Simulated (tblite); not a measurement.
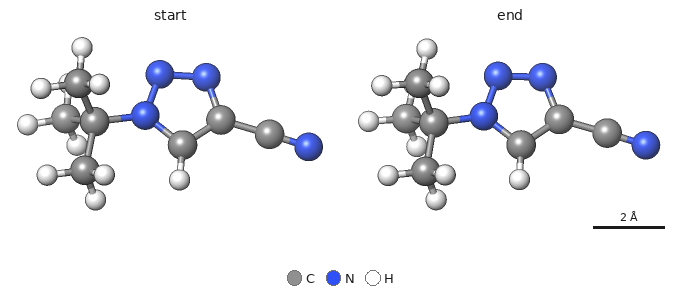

The structure of C7H10N4 before (left) and after (right) a relaxation, at one scale.

A ball-and-stick model, seen at a tilt.

Computed with GFN2-xTB geometry optimisation, gas phase in tblite 0.8.0. 

What changed between the two?

The atom that moves furthest after the best rigid fit is an H atom (0.15 Å). By element the largest moves are H 0.15 Å, N 0.11 Å, C 0.08 Å. Among the contacts that change: N–N 1.327 → 1.269 Å, C–C 1.432 → 1.404 Å, N–N 1.360 → 1.332 Å, C–H 1.111 → 1.088 Å. Among the angles between lasting bonds that change: C–C–H 111.7° → 109.0°, C–C–H 112.5° → 109.8°, H–C–H 106.7° → 109.2°. Over 43 geometry steps the energy falls by 23.4 kJ/mol.
